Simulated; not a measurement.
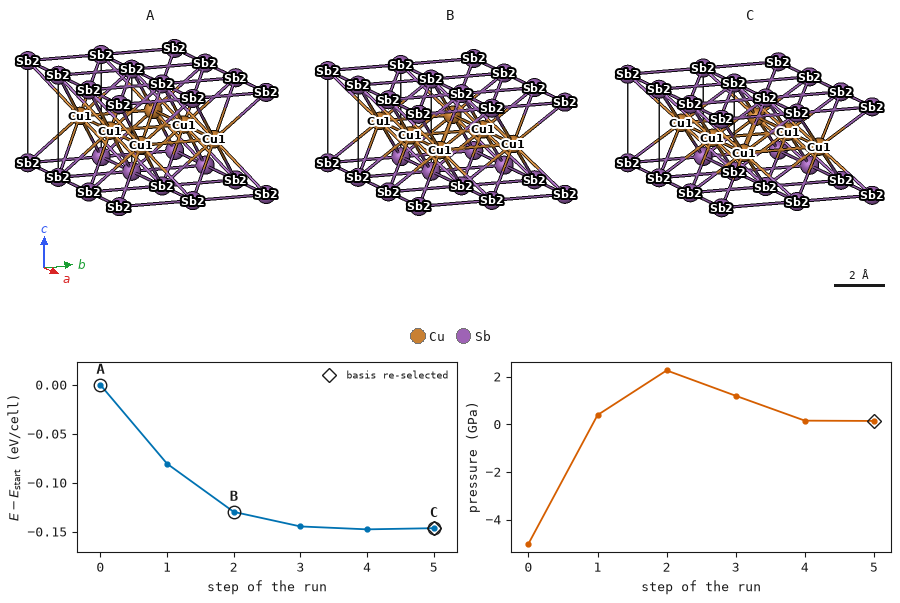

Frames of a relaxation of a crystal of CuSb (built on the CuAu (L1_0)_123 type) (coarse preliminary run), marked on the history of the run. The picture is a ball-and-stick view of the cell of the calculation, repeated 3 × 2 × 1 with one cell outlined, seen slightly off an axis.

Case: CuAu (L1_0) type (P4/mmm, No. 123).

Theory: DFT PBE, scalar-relativistic, plane waves, PAW. (plane-wave cutoff 420 eV; k-point mesh 6 × 6 × 4; occupations gaussian; smearing width 0.1 eV; no spin polarisation; cell and atoms relaxed; force threshold 0.04 eV/Å; at most 70 steps)

Describe the path.

Answer. The energy falls by 0.146 eV per cell of the calculation in 4 accepted moves (5 points after the start). All forces vanish by symmetry, so only the cell relaxes. Pressure: −5.02 GPa at the start and 0.14 GPa at the end. At 1 point the geometry stayed and the basis and grid were re-selected for the new cell (energy shift of 1.2 meV per cell of the calculation at most each time). No atom moves by more than 0.005 Å relative to the cell. The volume changes by −8.9 %, with a = b 3.190 → 3.270 Å (+2.5 %), c 4.181 → 3.623 Å (−13.4 %). Near-neighbour distances that change, for instance: Cu1–Sb2 3.075 → 2.937 Å, Sb2–Sb2 3.190 → 3.270 Å, Cu1–Cu1 3.190 → 3.270 Å. The space group stays P4/mmm (No. 123). The run took 8.8 s on 1 thread of Arm Neoverse V2, with other jobs on the host, peak memory 0.33 GiB. From step 0 to 2: volume −10.8 %, energy −0.130 eV per cell of the calculation. From step 2 to 5: volume +2.1 %, energy −16.7 meV per cell of the calculation.

Limits of the set-up: the k-point mesh is coarse for a cell with partly filled bands.
